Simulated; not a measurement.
**Nudged elastic band, with input and output: C$_{2}$H$_{9}$OPSi**

System: C$_{2}$H$_{9}$OPSi, SMILES CCO[SiH2]P.
Method: RKS PBE/def2-SVP.

One setting was made poor on purpose. It belongs to a series of runs on one base structure; here: band between the two ends. Figures and captions count atoms from 1; the log counts them from 0 in places.

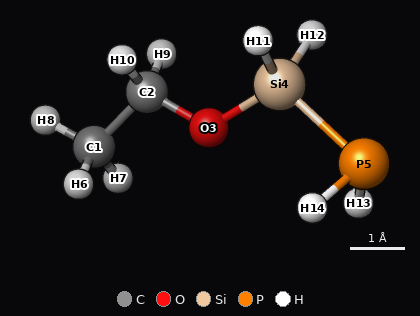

Fig. 1: The input geometry (ball-and-stick view, seen at a tilt; atoms are numbered from 1 in the order of the input). Bond lengths as drawn: C–C 1.52 Å, C–H 1.11 to 1.12 Å, C–O 1.43 Å, H–P 1.44 Å, H–Si 1.51 Å, O–Si 1.68 Å and P–Si 2.27 Å.

Input:
```yaml
crystal:
  periodic: [false, false, false]
  atoms:
    - { symbol: C, position_ang: [-1.045887, -0.223415, 2.078642] }
    - { symbol: C, position_ang: [0.073322, -0.621274, 1.130565] }
    - { symbol: O, position_ang: [-0.067563, 0.09599, -0.093691] }
    - { symbol: Si, position_ang: [1.000031, -0.071481, -1.38576] }
    - { symbol: P, position_ang: [0.355525, 1.251171, -3.108731] }
    - { symbol: H, position_ang: [-2.034218, -0.452313, 1.632303] }
    - { symbol: H, position_ang: [-1.008922, 0.863805, 2.290759] }
    - { symbol: H, position_ang: [-0.95847, -0.771695, 3.038381] }
    - { symbol: H, position_ang: [1.065345, -0.404634, 1.595745] }
    - { symbol: H, position_ang: [0.042828, -1.721431, 0.94061] }
    - { symbol: H, position_ang: [1.035147, -1.501659, -1.869043] }
    - { symbol: H, position_ang: [2.399609, 0.322829, -0.978556] }
    - { symbol: H, position_ang: [0.146458, 2.382169, -2.240348] }
    - { symbol: H, position_ang: [-1.016305, 0.822638, -3.002077] }
basis:
  gaussian: { orbitals: def2-SVP }
hamiltonian:
  xc: pbe
neb:
  order_check: false
  images: 9
  f_tol: 0.2
  max_iterations: 60
  initial_path: idpp
  final_atoms:
    - { symbol: C, position_ang: [-0.90287052, -0.74118124, 1.85513485] }
    - { symbol: C, position_ang: [0.24900583, 0.12627613, 1.36093789] }
    - { symbol: O, position_ang: [0.0515036, 0.5900608, 0.02750334] }
    - { symbol: Si, position_ang: [0.44749666, -0.2818978, -1.35723238] }
    - { symbol: P, position_ang: [0.48758848, 1.089754, -3.16094453] }
    - { symbol: H, position_ang: [-0.99254014, -1.67595708, 1.26408769] }
    - { symbol: H, position_ang: [-1.86359861, -0.19380238, 1.77682896] }
    - { symbol: H, position_ang: [-0.74989158, -1.02426764, 2.91683564] }
    - { symbol: H, position_ang: [0.3451425, 1.0293506, 2.00255954] }
    - { symbol: H, position_ang: [1.21444588, -0.42924313, 1.44568799] }
    - { symbol: H, position_ang: [-0.5491045, -1.37651605, -1.65072144] }
    - { symbol: H, position_ang: [1.80789652, -0.91605806, -1.18692567] }
    - { symbol: H, position_ang: [1.22659721, 2.10373584, -2.45228365] }
    - { symbol: H, position_ang: [-0.78477133, 1.670446, -2.81266922] }
```

Run on 2 threads of Arm Neoverse V1, 24 GiB of memory available, shared host.

Command:
```bash
dft run input.yaml --threads 2 --pin off --max-ram 3072MiB --backend cpu --events-out ev --progress --plain --runs-dir out
```

Log:
```
Engine: dft, aarch64-unknown-linux-gnu
Functional definition: PBE
  parameter kappa = 0.804
  parameter beta = 0.06672455060314922
  exchange = pbe_x(kappa = kappa, mu = beta*pi^2/3)
  correlation = pbe_c(beta = beta)
1384 factors; their error is unknown
mean field evaluation 1: about -21403.6806 eV, gradient 6.2e1 eV
mean field evaluation 2: about -21374.3628 eV, gradient 1.3e2 eV
mean field evaluation 4: about -21412.4634 eV, gradient 9.5e0 eV
mean field evaluation 8: about -21412.6462 eV, gradient 1.5e-1 eV
mean field evaluation 16: about -21412.5776 eV, gradient 3.0e-4 eV
mean field -21412.57755090 eV, -786.8977110293 hartree, gradient 2.4e-5 eV, S^2 0.000000; 0 other end points of the search recorded, 0 dependent functions left out
the calculation of the forces begins
reference -21412.57759011 eV, -786.8977124701 hartree; 29, 29 occupied and 94, 94 virtual orbitals, 1384 factors
1384 factors; their error is unknown
mean field evaluation 32: about -21412.5563 eV, gradient 7.6e-3 eV
mean field -21412.55633276 eV, -786.8969312768 hartree, gradient 2.3e-5 eV, S^2 0.000000; 0 other end points of the search recorded, 0 dependent functions left out
[... from here on the field's lines of each further geometry are left out, up to the last ...]
NEB iter   1: max|band force component| = 6.026e-1 eV/Å  barrier→ = 0.0727 eV  barrier← = 0.0515 eV  Δτ_max = 0.0970 Å  (313 SCF iters)
NEB iter   2: max|band force component| = 2.379e-1 eV/Å  barrier→ = 0.0480 eV  barrier← = 0.0268 eV  CI = image 6  Δτ_max = 0.0418 Å  (268 SCF iters)
the calculation of the forces begins
reference -21412.55396517 eV, -786.8968442698 hartree; 29, 29 occupied and 94, 94 virtual orbitals, 1384 factors
1384 factors; their error is unknown
mean field evaluation 512: about -21412.6105 eV, gradient 3.8e-2 eV
mean field -21412.54150694 eV, -786.8963864382 hartree, gradient 1.4e-5 eV, S^2 0.000000; 1 other end points of the search recorded, 0 dependent functions left out
the calculation of the forces begins
reference -21412.54154547 eV, -786.8963878542 hartree; 29, 29 occupied and 94, 94 virtual orbitals, 1384 factors
NEB iter   3: max|band force component| = 1.362e-1 eV/Å  barrier→ = 0.0360 eV  barrier← = 0.0148 eV  CI = image 6  Δτ_max = 0.0000 Å  (541 SCF iters)
```

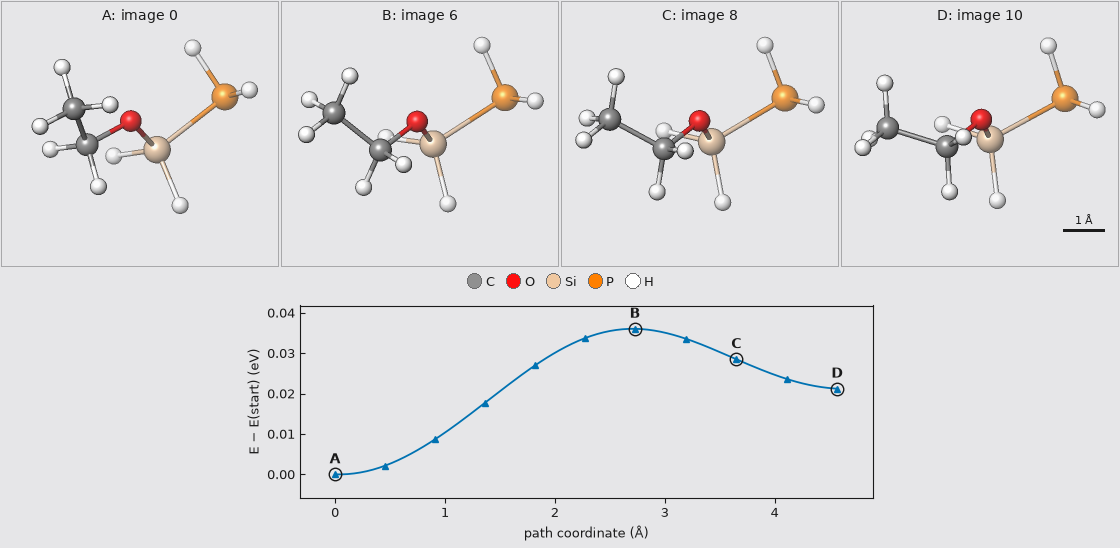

Fig. 2: Images of the last band (counted from 0; ball-and-stick, seen at a tilt) above the energy along the path; the line is a cubic interpolation that uses the forces. The highest image is number 6, 0.036 eV above the start and 0.015 eV above the end (the climbing image); the end lies 0.021 eV above the start. The path is 4.57 Å long. The band converged in 3 iterations.

```
Total energy: -21412.54154547 eV, -786.8963878542 hartree
Atom 0 at    -1.074261    -0.654744     1.920721 Å, force    -0.018504    -0.009538    -0.003890 eV/Å
Atom 1 at     0.243171    -0.243322     1.279890 Å, force     0.016868    -0.036074     0.128141 eV/Å
Atom 2 at     0.015556     0.397619     0.026984 Å, force     0.028502     0.015247    -0.115413 eV/Å
Atom 3 at     0.718188    -0.144008    -1.405744 Å, force    -0.006309     0.018096     0.020288 eV/Å
Atom 4 at     0.462177     1.372896    -3.068650 Å, force     0.008088    -0.004428    -0.026166 eV/Å
Atom 5 at    -1.605617    -1.397685     1.292197 Å, force    -0.003150    -0.003397    -0.001237 eV/Å
Atom 6 at    -1.739556     0.222807     2.047944 Å, force     0.014599     0.006027    -0.008015 eV/Å
Atom 7 at    -0.899329    -1.106533     2.918408 Å, force     0.000076     0.000366     0.008993 eV/Å
Atom 8 at     0.785507     0.470479     1.942328 Å, force    -0.013072    -0.001422    -0.000332 eV/Å
Atom 9 at     0.907671    -1.136009     1.174453 Å, force    -0.017478     0.021733    -0.021738 eV/Å
Atom 10 at     0.102491    -1.442095    -1.866819 Å, force    -0.006143    -0.008595    -0.000740 eV/Å
Atom 11 at     2.195594    -0.376606    -1.199719 Å, force     0.006476     0.003617    -0.015070 eV/Å
Atom 12 at     0.822780     2.476170    -2.215487 Å, force    -0.007167     0.001427     0.011889 eV/Å
Atom 13 at    -0.947470     1.531730    -2.817706 Å, force    -0.002785    -0.003059     0.023289 eV/Å
Dipole moment:    -0.017714    -0.096420     0.300213 e Å
this run last wrote the band of iteration 3 to [file]
```

The last band as extended XYZ (Å, eV, eV/Å):
```
14
Properties=species:S:1:pos:R:3:forces:R:3 image=0 energy=-21412.57755
C    -1.0459   -0.2234    2.0786    0.0009   0.0010  -0.0039
C     0.0733   -0.6213    1.1306    0.0046  -0.0077   0.0085
O    -0.0676    0.0960   -0.0937   -0.0091   0.0131  -0.0118
Si    1.0000   -0.0715   -1.3858    0.0032  -0.0017  -0.0014
P     0.3555    1.2512   -3.1087   -0.0024   0.0008   0.0025
H    -2.0342   -0.4523    1.6323   -0.0009  -0.0010  -0.0004
H    -1.0089    0.8638    2.2908    0.0000   0.0011   0.0002
H    -0.9585   -0.7717    3.0384   -0.0004   0.0003   0.0007
H     1.0653   -0.4046    1.5957    0.0056   0.0017   0.0049
H     0.0428   -1.7214    0.9406   -0.0012  -0.0073   0.0013
H     1.0351   -1.5017   -1.8690   -0.0015   0.0006   0.0001
H     2.3996    0.3228   -0.9786   -0.0017   0.0003   0.0008
H     0.1465    2.3822   -2.2403    0.0025   0.0005   0.0000
H    -1.0163    0.8226   -3.0021    0.0004  -0.0017  -0.0014
14
Properties=species:S:1:pos:R:3:forces:R:3 image=1 energy=-21412.57539
C    -1.0748   -0.2899    2.0616   -0.0028  -0.0004   0.0003
C     0.1124   -0.5621    1.1527   -0.0064  -0.0124   0.0466
O    -0.0607    0.1429   -0.0745    0.0185  -0.0012  -0.0454
Si    0.9639   -0.0898   -1.3929   -0.0086   0.0038   0.0128
P     0.3830    1.2745   -3.1045   -0.0005   0.0052  -0.0148
H    -2.0157   -0.6312    1.5855   -0.0022   0.0006   0.0017
H    -1.1683    0.7952    2.2667    0.0033   0.0033  -0.0017
H    -0.9574   -0.8210    3.0277   -0.0001   0.0012   0.0030
H     1.0595   -0.2402    1.6496    0.0010  -0.0012   0.0005
H     0.2072   -1.6601    0.9680   -0.0072   0.0005  -0.0102
H     0.8873   -1.5178   -1.8765    0.0047  -0.0029  -0.0008
H     2.3958    0.2033   -1.0137    0.0018   0.0077  -0.0053
H     0.2690    2.4220   -2.2405   -0.0002  -0.0022   0.0070
H    -1.0143    0.9452   -2.9802   -0.0012  -0.0020   0.0063
14
Properties=species:S:1:pos:R:3:forces:R:3 image=2 energy=-21412.56885
C    -1.0947   -0.3593    2.0412   -0.0151   0.0083  -0.0079
C     0.1470   -0.4998    1.1763   -0.0019  -0.0224   0.0761
O    -0.0513    0.1902   -0.0556    0.0216  -0.0028  -0.0695
Si    0.9236   -0.1067   -1.3991   -0.0077   0.0073   0.0150
P     0.4076    1.2972   -3.0991    0.0000   0.0062  -0.0236
H    -1.9747   -0.8037    1.5343   -0.0001   0.0016   0.0052
H    -1.3159    0.7091    2.2368    0.0079   0.0009  -0.0035
H    -0.9538   -0.8721    3.0138    0.0013  -0.0016   0.0123
H     1.0359   -0.0795    1.7054   -0.0003  -0.0030   0.0016
H     0.3653   -1.5819    1.0009   -0.0136   0.0040  -0.0189
H     0.7362   -1.5240   -1.8829    0.0071  -0.0054  -0.0005
H     2.3808    0.0823   -1.0513    0.0037   0.0136  -0.0097
H     0.3884    2.4515   -2.2373   -0.0006  -0.0034   0.0120
H    -1.0075    1.0674   -2.9548   -0.0023  -0.0033   0.0114
14
Properties=species:S:1:pos:R:3:forces:R:3 image=3 energy=-21412.55979
C    -1.1048   -0.4316    2.0170   -0.0224   0.0112  -0.0156
C     0.1775   -0.4358    1.2009    0.0059  -0.0325   0.1016
O    -0.0391    0.2399   -0.0358    0.0213   0.0000  -0.0930
Si    0.8787   -0.1205   -1.4039   -0.0066   0.0106   0.0191
P     0.4280    1.3193   -3.0923    0.0014   0.0051  -0.0288
H    -1.9115   -0.9684    1.4783   -0.0002   0.0021   0.0070
H    -1.4485    0.6062    2.2006    0.0117   0.0009  -0.0050
H    -0.9471   -0.9268    2.9959    0.0024  -0.0037   0.0198
H     0.9958    0.0737    1.7635   -0.0026  -0.0045   0.0025
H     0.5158   -1.4888    1.0375   -0.0186   0.0094  -0.0244
H     0.5814   -1.5191   -1.8860    0.0071  -0.0077  -0.0006
H     2.3533   -0.0372   -1.0901    0.0057   0.0163  -0.0132
H     0.5042    2.4716   -2.2312   -0.0019  -0.0034   0.0145
H    -0.9970    1.1883   -2.9256   -0.0030  -0.0039   0.0159
14
Properties=species:S:1:pos:R:3:forces:R:3 image=4 energy=-21412.55055
C    -1.1053   -0.5058    1.9883   -0.0112   0.0024   0.0024
C     0.2035   -0.3711    1.2264    0.0133  -0.0406   0.1221
O    -0.0235    0.2919   -0.0153    0.0221   0.0047  -0.1125
Si    0.8296   -0.1311   -1.4068   -0.0056   0.0136   0.0232
P     0.4442    1.3399   -3.0847    0.0030   0.0032  -0.0306
H    -1.8279   -1.1233    1.4180   -0.0088  -0.0020   0.0012
H    -1.5642    0.4889    2.1577    0.0108   0.0053  -0.0073
H    -0.9367   -0.9854    2.9737    0.0003   0.0021   0.0084
H     0.9399    0.2171    1.8236   -0.0065  -0.0053   0.0021
H     0.6572   -1.3823    1.0781   -0.0218   0.0170  -0.0265
H     0.4239   -1.5035   -1.8849    0.0039  -0.0093  -0.0012
H     2.3134   -0.1539   -1.1289    0.0072   0.0153  -0.0152
H     0.6159    2.4822   -2.2240   -0.0034  -0.0022   0.0147
H    -0.9832    1.3071   -2.8925   -0.0035  -0.0041   0.0193
14
Properties=species:S:1:pos:R:3:forces:R:3 image=5 energy=-21412.54380
C    -1.0955   -0.5807    1.9556    0.0017  -0.0036   0.0050
C     0.2257   -0.3068    1.2529    0.0122  -0.0437   0.1355
O    -0.0043    0.3451    0.0061    0.0254   0.0110  -0.1217
Si    0.7762   -0.1387   -1.4075   -0.0048   0.0151   0.0234
P     0.4554    1.3582   -3.0764    0.0051   0.0004  -0.0297
H    -1.7254   -1.2666    1.3547   -0.0129  -0.0068  -0.0041
H    -1.6615    0.3602    2.1061    0.0084   0.0097  -0.0078
H    -0.9218   -1.0458    2.9473   -0.0010   0.0030   0.0055
H     0.8693    0.3494    1.8845   -0.0101  -0.0044   0.0008
H     0.7884   -1.2643    1.1237   -0.0216   0.0220  -0.0249
H     0.2644   -1.4776   -1.8784   -0.0020  -0.0099  -0.0016
H     2.2609   -0.2672   -1.1663    0.0082   0.0112  -0.0156
H     0.7220    2.4836   -2.2177   -0.0051  -0.0001   0.0135
H    -0.9668    1.4220   -2.8558   -0.0035  -0.0039   0.0218
14
Properties=species:S:1:pos:R:3:forces:R:3 image=6 energy=-21412.54151
C    -1.0743   -0.6547    1.9207   -0.0185  -0.0095  -0.0039
C     0.2432   -0.2433    1.2799    0.0169  -0.0361   0.1281
O     0.0156    0.3976    0.0270    0.0285   0.0152  -0.1154
Si    0.7182   -0.1440   -1.4057   -0.0063   0.0181   0.0203
P     0.4622    1.3729   -3.0686    0.0081  -0.0044  -0.0262
H    -1.6056   -1.3977    1.2922   -0.0032  -0.0034  -0.0012
H    -1.7396    0.2228    2.0479    0.0146   0.0060  -0.0080
H    -0.8993   -1.1065    2.9184    0.0001   0.0004   0.0090
H     0.7855    0.4705    1.9423   -0.0131  -0.0014  -0.0003
H     0.9077   -1.1360    1.1745   -0.0175   0.0217  -0.0217
H     0.1025   -1.4421   -1.8668   -0.0061  -0.0086  -0.0007
H     2.1956   -0.3766   -1.1997    0.0065   0.0036  -0.0151
H     0.8228    2.4762   -2.2155   -0.0072   0.0014   0.0119
H    -0.9475    1.5317   -2.8177   -0.0028  -0.0031   0.0233
14
Properties=species:S:1:pos:R:3:forces:R:3 image=7 energy=-21412.54395
C    -1.0411   -0.7270    1.8840   -0.0289  -0.0156  -0.0186
C     0.2561   -0.1797    1.3051    0.0137  -0.0252   0.1098
O     0.0324    0.4482    0.0451    0.0317   0.0167  -0.0977
Si    0.6549   -0.1480   -1.4023   -0.0062   0.0149   0.0154
P     0.4642    1.3844   -3.0602    0.0087  -0.0052  -0.0234
H    -1.4664   -1.5183    1.2335    0.0041   0.0010   0.0022
H    -1.7973    0.0780    1.9801    0.0158   0.0043  -0.0049
H    -0.8676   -1.1630    2.8887    0.0019  -0.0039   0.0168
H     0.6894    0.5826    1.9921   -0.0141   0.0012  -0.0003
H     1.0144   -0.9971    1.2285   -0.0120   0.0186  -0.0174
H    -0.0608   -1.3985   -1.8502   -0.0130  -0.0067  -0.0004
H     2.1160   -0.4856   -1.2281    0.0070   0.0002  -0.0114
H     0.9176    2.4584   -2.2139   -0.0058   0.0028   0.0095
H    -0.9250    1.6364   -2.7736   -0.0030  -0.0030   0.0203
14
Properties=species:S:1:pos:R:3:forces:R:3 image=8 energy=-21412.54904
C    -0.9967   -0.7979    1.8480   -0.0230  -0.0207  -0.0081
C     0.2628   -0.1180    1.3277    0.0124  -0.0131   0.0807
O     0.0430    0.4965    0.0607    0.0282   0.0140  -0.0730
Si    0.5871   -0.1488   -1.3968   -0.0070   0.0135   0.0118
P     0.4630    1.3928   -3.0531    0.0083  -0.0058  -0.0185
H    -1.3109   -1.6278    1.1823    0.0047   0.0012  -0.0003
H    -1.8344   -0.0745    1.9096    0.0113   0.0044  -0.0035
H    -0.8245   -1.2172    2.8603    0.0009  -0.0018   0.0093
H     0.5828    0.6815    2.0332   -0.0134   0.0016  -0.0011
H     1.1046   -0.8516    1.2829   -0.0078   0.0131  -0.0125
H    -0.2241   -1.3453   -1.8293   -0.0131  -0.0043   0.0008
H     2.0243   -0.5879   -1.2497    0.0052  -0.0026  -0.0081
H     1.0082    2.4326   -2.2181   -0.0046   0.0029   0.0072
H    -0.8981    1.7365   -2.7289   -0.0022  -0.0024   0.0153
14
Properties=species:S:1:pos:R:3:forces:R:3 image=9 energy=-21412.55393
C    -0.9423   -0.8673    1.8126   -0.0094  -0.0158   0.0026
C     0.2628   -0.0594    1.3478    0.0081  -0.0045   0.0471
O     0.0464    0.5424    0.0741    0.0191   0.0065  -0.0467
Si    0.5159   -0.1459   -1.3894   -0.0070   0.0116   0.0114
P     0.4588    1.3993   -3.0464    0.0062  -0.0041  -0.0112
H    -1.1408   -1.7250    1.1376    0.0030  -0.0001  -0.0026
H    -1.8514   -0.2334    1.8356    0.0034   0.0035  -0.0021
H    -0.7730   -1.2689    2.8328   -0.0001   0.0003   0.0017
H     0.4673    0.7651    2.0663   -0.0092   0.0005  -0.0014
H     1.1765   -0.7025    1.3365   -0.0038   0.0063  -0.0071
H    -0.3846   -1.2834   -1.8044   -0.0089  -0.0020   0.0011
H     1.9223   -0.6821   -1.2660    0.0027  -0.0027  -0.0049
H     1.0951    2.3984   -2.2261   -0.0028   0.0021   0.0044
H    -0.8660    1.8335   -2.6821   -0.0013  -0.0016   0.0076
14
Properties=species:S:1:pos:R:3:forces:R:3 image=10 energy=-21412.55633
C    -0.8407   -0.9821    1.7706    0.0057   0.0011  -0.0007
C     0.2349    0.0206    1.3693   -0.0035  -0.0012   0.0051
O     0.0014    0.5875    0.0823    0.0053   0.0000  -0.0029
Si    0.4719   -0.1166   -1.3728   -0.0064  -0.0032   0.0014
P     0.3996    1.4144   -3.0424    0.0010   0.0018  -0.0015
H    -0.8503   -1.8625    1.0953    0.0015  -0.0007   0.0009
H    -1.8440   -0.5122    1.7338   -0.0024   0.0002  -0.0008
H    -0.6664   -1.3483    2.8032   -0.0002  -0.0018   0.0007
H     0.2534    0.8654    2.0921   -0.0005   0.0031  -0.0013
H     1.2435   -0.4576    1.4119   -0.0004  -0.0031   0.0005
H    -0.4284   -1.2590   -1.7752    0.0001   0.0022   0.0008
H     1.8806   -0.6476   -1.2485    0.0009  -0.0012   0.0006
H     1.0492    2.4168   -2.2365    0.0000   0.0024   0.0013
H    -0.9178    1.8519   -2.6544   -0.0011   0.0004  -0.0041
```

Results in brief:

| quantity | value |
| --- | --- |
| outcome | converged |
| highest image above the start | 0.036 eV |
| highest image above the end | 0.015 eV |
| wall time | 1.8 min (CPU time 3.6 min) |
| peak memory | 0.16 GiB |

Remarks:

A deliberately poor setting: loose force. Whether the highest image is a saddle point, and of what order, was not checked.
